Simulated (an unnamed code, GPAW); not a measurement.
# Geometry or basis: what sets the conductance of a Rh chain with two B atoms in line, part 4 of 4

Aim: the conductance of a Rh chain with two B atoms in line after relaxation, and whether geometry, basis or functional moves it most.

GPAW 26.7.0 and the unnamed code; unnamed-code plane waves; relaxation of the junction with the lead ends held; PAW set soft_1 (the session's first sound run).

So far, transmission at the Fermi level (one spin): step 3 (plane-wave reference (PBE)) 0.998; step 5 (GPAW, szp: basis = "szp(dzp)", PBE, GPAW) 1.04; step 6 (minimal basis, PBE, GPAW) 1.03; step 7 (revPBE in the dzp basis: xc = "revPBE") 1.02; step 8 (without the relaxation: geometry = "as built", PBE, GPAW) 1.87.

### Step 10. Comparison (continued)

Table of transmission, zone mean, sum over the listed spins by energy, zero at the Fermi level:

```csv
energy (eV),pw-pbe,dzp,szp,sz,dzp-revPBE,asbuilt
-2.0000,0.940,1.20,0.979,0.816,1.25,0.652
-1.9250,1.40,1.13,0.448,0.426,1.03,0.691
-1.8500,0.903,0.541,0.294,0.298,0.503,0.731
-1.7500,0.427,0.319,0.212,0.223,0.305,0.779
-1.5000,0.226,0.186,0.143,0.159,0.180,0.859
-1.2500,0.256,0.170,0.143,0.166,0.165,0.942
-1.0000,0.225,0.234,0.214,0.264,0.223,1.12
-0.7500,0.221,0.296,0.297,0.338,0.288,1.36
-0.5000,0.627,0.589,0.583,0.579,0.616,1.49
-0.3250,1.09,1.07,1.05,1.05,1.07,1.65
-0.2500,1.08,1.11,1.13,1.13,1.12,1.72
-0.1500,1.09,1.15,1.21,1.21,1.16,1.80
0.0000,0.998,1.01,1.04,1.03,1.02,1.87
0.2500,0.950,0.957,0.981,0.976,0.964,1.78
0.5000,0.907,0.917,0.943,0.931,0.918,1.63
0.7500,0.920,0.939,1.00,0.963,0.936,1.56
1.0000,1.02,1.04,0.588,0.872,1.03,1.02
1.0750,1.05,0.654,0.00506,0.0158,0.618,0.490
1.2500,0.00708,0.0838,0.154,0.131,0.0856,0.336
1.5000,0.183,0.184,0.199,0.189,0.186,0.221
1.7500,0.221,0.207,0.207,0.203,0.209,0.162
2.0000,0.235,0.222,0.216,0.220,0.223,0.129
```

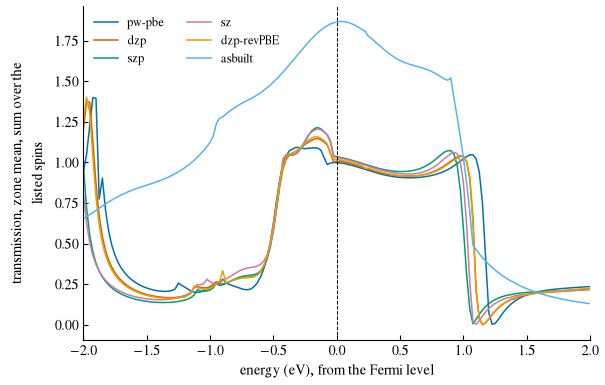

Transmission, zone mean, sum over the listed spins, plotted against energy.

### Step 11. Other settings

One more run, with changed settings.

This step: GPAW LCAO, PAW setups; Landauer transmission from Green's functions with principal layers (ASE), zero bias (GPAW 26.7.0).

run.py

```python
import json
import numpy as np
from ase import Atoms
from ase.transport.calculators import TransportCalculator
from gpaw import GPAW, FermiDirac
from gpaw.lcao.tools import get_lcao_hamiltonian
from scipy.linalg import eigh

# The junction with lead layers at both ends, along the third cell vector
device = Atoms(
    ['Rh', 'Rh', 'Rh', 'Rh', 'Rh', 'Rh', 'Rh', 'Rh', 'B', 'B', 'Rh', 'Rh', 'Rh', 'Rh', 'Rh', 'Rh', 'Rh', 'Rh'],
    positions=[
        [4.50000, 4.50000, 1.15000],
        [4.50000, 4.50000, 3.45000],
        [4.50000, 4.50000, 5.75000],
        [4.50000, 4.50000, 8.05000],
        [4.50000, 4.50000, 10.35000],
        [4.50000, 4.50000, 12.65000],
        [4.40344, 4.22607, 14.93034],
        [4.75920, 5.22710, 17.37737],
        [4.53954, 4.61445, 19.06673],
        [4.45909, 4.38782, 20.81498],
        [4.23823, 3.76874, 22.50289],
        [4.60794, 4.78172, 24.92741],
        [4.50000, 4.50000, 27.20680],
        [4.50000, 4.50000, 29.50680],
        [4.50000, 4.50000, 31.80680],
        [4.50000, 4.50000, 34.10680],
        [4.50000, 4.50000, 36.40680],
        [4.50000, 4.50000, 38.70680]],
    cell=[[9.0, 0.0, 0.0], [0.0, 9.0, 0.0], [0.0, 0.0, 39.8568]],
    pbc=True)

# One principal layer of the lead: the first 2 atoms of the device
lead = Atoms(
    ['Rh', 'Rh'],
    positions=[
        [4.50000, 4.50000, 1.15000],
        [4.50000, 4.50000, 3.45000]],
    cell=[[9.0, 0.0, 0.0], [0.0, 9.0, 0.0], [0.0, 0.0, 4.6]],
    pbc=True)

settings = dict(mode='lcao', basis='dzp', xc='PBE', h=0.2,
                occupations=FermiDirac(0.1), maxiter=75,
                mixer=dict(beta=0.1, nmaxold=8, weight=100.0),
                convergence=dict(density=0.0001))
energies = np.arange(-2, 2 + 1e-9, 0.025)
eta = 0.0001
n1, n2 = 1, 1
# k and -k transmit alike, so half of the mesh across the current serves
mesh = [(i, j) for i in range(n1) for j in range(n2) if (i, j) <= (-i % n1, -j % n2)]
weights = np.array([1 if (i, j) == (-i % n1, -j % n2) else 2 for i, j in mesh]) / (n1 * n2)

# [... helper functions left out ...]
fermi_lead = ground_state(lead, (1, 1, 10), 'lead.txt')
fermi_device = ground_state(device, (1, 1, 2), 'device.txt')
# [... loop over the mesh left out, but for ...]
        # Shift the lead onto the potential of the device's first layer
        shift = ((H[:, 0, 0] - H0[:, 0, 0]) / S0[0, 0]).real.mean()
# [...]
kT = 8.617333e-5 * 300
bias = [0.1, 0.2, 0.5, 1.0, 1.5, 2.0]
# [... integrals and printing left out ...]
```

On the command line:

```sh
> OMP_NUM_THREADS=1 OPENBLAS_NUM_THREADS=1 python run.py
```

Output:

```text
basis functions: device 458, principal layer 54
Fermi level: lead -3.7280 eV, device -3.6911 eV; lead shifted by 0.0000 eV
largest coupling past the next layer 2.91e-01 eV, largest misfit of the first layer 0.016 eV
  E-E_F (eV)   T (one spin)  [channel counts left out]
    -2.000    1.1922e+00
    -1.975    1.3727e+00
    -1.950    1.3692e+00
    -1.925    1.1367e+00
    -1.900    8.2714e-01
    -1.875    6.5951e-01
    -1.850    5.3527e-01
    -1.825    4.5169e-01
    -1.800    3.9320e-01
    -1.775    3.5034e-01
    -1.750    3.1764e-01
    -1.725    2.9186e-01
    -1.700    2.7101e-01
    -1.675    2.5381e-01
    -1.650    2.3940e-01
    -1.625    2.2718e-01
[...]
1.825    3.0096e-02
     1.850    4.9143e-01
     1.875    5.2746e-01
     1.900    5.1351e-01
     1.925    4.9058e-01
     1.950    4.6623e-01
     1.975    4.4262e-01
     2.000    4.2047e-01
conductance at 300 K: 1.0398 G0 a cell; thermopower 3.725 uV/K
current from the zero-bias T(E) at 0.1 V: 8.0594 uA
current from the zero-bias T(E) at 0.2 V: 16.019 uA
current from the zero-bias T(E) at 0.5 V: 38.73 uA
current from the zero-bias T(E) at 1.0 V: 70.749 uA
current from the zero-bias T(E) at 1.5 V: 93.269 uA
current from the zero-bias T(E) at 2.0 V: 117.39 uA
```

The run finished. A setting was moved off its sound value on purpose, so it serves as a test and not as the result.

The fault put into the input: a principal layer shorter than the orbitals' reach (n_lead = 2 and period = 4.6).

The two runs compared:

```csv
quantity,this run,sound run,difference
conductance (G₀),1.0398,1.0199,0.0199
largest coupling past the next principal layer (eV),0.29094,2.072e-4,0.291
largest misfit of the first principal layer (eV),0.016291,0.13296,-0.117
shift that aligns the lead (eV),1.476e-5,8.814e-4,-8.7e-4
basis functions of a principal layer,54,135,-81
transmission at the Fermi level (one spin),1.0350,1.0086,0.0264
```

The two runs differ clearly in the largest coupling past the next principal layer: 0.291 eV against 2.1e-4 eV.

### Step 12. Results

| Quantity | Value |
| --- | --- |
| conductance | 1.02 G₀ |
| transmission at the Fermi level, mean of the spins | 1.01 |

**Reading.** In the dzp basis the junction conducts 1.02 G₀ at 300 K, with T = 1.01 a spin at the Fermi level; the sz basis reaches that conductance within 10 %. Relaxation moved atoms by up to 0.78 Å and took the conductance from 1.86 to 1.02 G₀, as a ratio a larger change than the step from dzp to the minimal basis. Plane waves (PBE) give T = 0.998 there. At the Fermi level the three most open eigenchannels pass 0.96, 0.026 and 0.018. Measured against the first run (pw-pbe), the nearest curve is that of dzp (r.m.s. 0.15) and the farthest that of asbuilt (0.66). Wall time: 113 s (pw-pbe), on a shared host; the plane-wave run used 4 threads. The leads kept an estimated spacing and the cell its length, so the junction may be under some tension or compression. The run had no spin polarisation, so a magnetic state, which chains and small molecules with open shells often have, wasn't tested. An evenly spaced straight chain is an idealisation: free chains tend to dimerise, zigzag or, where a band edge lies near the Fermi level, turn magnetic. The currents use the zero-bias T(E) throughout, which holds only while the bias is small against the distance to the nearest feature. The thermopower isn't quoted: it samples T(E) farther from the Fermi level than the conductance does, and the energy grid wasn't tested for it.

[Logs are printed without paths, hosts, clocks, repeated set-up lines and the standing remarks that a program may print on its own settings, such as how far it seeks lower states.]

[Hosts, paths, dates, database ids (printed as entryN), source tags and the programs' standing remarks are cut or masked in the printed files.]
